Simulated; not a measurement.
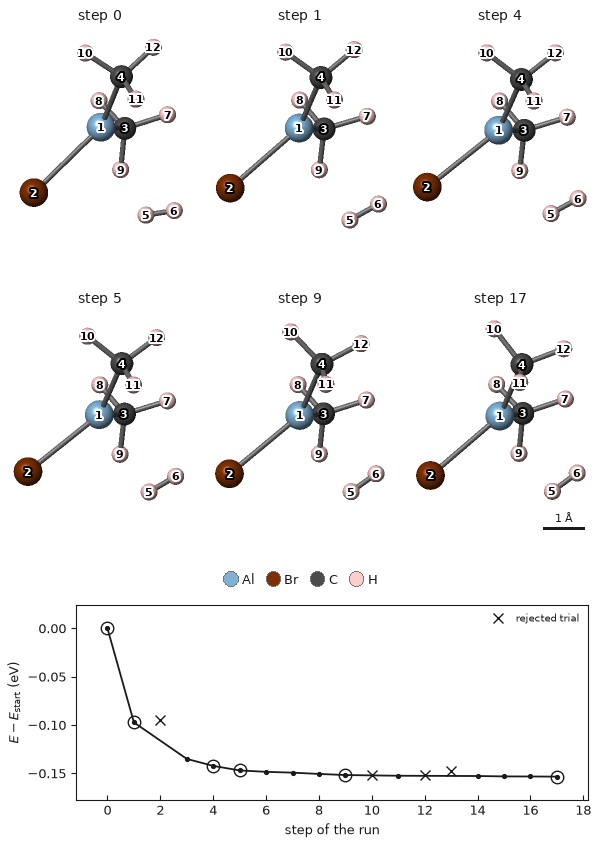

Frames of a relaxation of C$_{2}$H$_{8}$AlBr, marked on the history of the run. A ball-and-stick model, seen from a free direction.

The run was meant to prepare an end point of a later path (reaction) calculation, from a guessed geometry; whether the relaxed structure still is that end point isn't judged here.

Level of theory: RKS PBE/def2-SVP. (no spin polarisation; force threshold 0.03 eV/Å; at most 50 steps)

Describe the path.

H12 moves most after the best rigid fit: 0.54 Å. Largest moves by element: H 0.54 Å, Al 0.16 Å, C 0.12 Å, Br 0.09 Å. Some distances before and after: Al1–Br2 2.384 → 2.308 Å, H5–H6 0.709 → 0.774 Å, Al1–C4 1.955 → 1.961 Å, Al1–C3 1.955 → 1.961 Å. Among the angles between lasting bonds that change: C3–Al1–C4 128.9° → 125.5°. Among other motions, groups turn about Al1–C4 by about 25°. Over 13 accepted moves (17 points after the start) the energy falls by 0.153 eV. Largest force component: 2.1 eV/Å at the start, 0.022 eV/Å at the end. The line search rejected the trial steps at points 2, 10, 12, 13 of the run, counted from 0. The forces were under the threshold at step 14 (counted from 0), but the run went on from there. From step 0 to 1: H6 moves most (0.19 Å), energy −0.097 eV. From step 1 to 4: H5 moves most (0.16 Å), energy −0.045 eV. From step 4 to 5: H6 moves most (0.15 Å), energy −0.005 eV. From step 5 to 9: H12 moves most (0.20 Å), energy −0.005 eV. From step 9 to 17: H atoms move most (0.16 Å), energy −0.002 eV.

| step | E − E(0), eV | largest force component, eV/Å | note |
| --- | --- | --- | --- |
| 0 | 0.0000 | 2.0998 |  |
| 1 | -0.0972 | 1.2230 |  |
| 2 | -0.0947 | 0.9876 | rejected |
| 3 | -0.1350 | 0.2735 |  |
| 4 | -0.1422 | 0.0408 |  |
| 5 | -0.1469 | 0.0810 |  |
| 6 | -0.1484 | 0.0450 |  |
| 7 | -0.1492 | 0.1401 |  |
| 8 | -0.1505 | 0.0818 |  |
| 9 | -0.1517 | 0.0543 |  |
| 10 | -0.1516 | 0.1868 | rejected |
| 11 | -0.1524 | 0.0344 |  |
| 12 | -0.1512 | 0.1790 | rejected |
| 13 | -0.1476 | 0.2039 | rejected |
| 14 | -0.1527 | 0.0298 |  |
| 15 | -0.1531 | 0.0223 |  |
| 16 | -0.1532 | 0.0546 |  |
| 17 | -0.1533 | 0.0221 |  |

Limits of the set-up: the start holds two separate molecules, 2.5 Å apart at their closest, whose relative position is a soft coordinate and is computed without a dispersion correction.

The PBE/def2-SVP relaxation behind this (12 atoms in its input) took 26 s of wall time on 2 threads of AMD EPYC 9R14 (Zen 4), with a peak memory of 0.2 GiB. The command was `dft run input.yaml --threads 2 --pin off --max-ram 3072MiB --backend cpu --events-out ev --progress --plain --runs-dir out`. The host was shared, and the program was a development build.
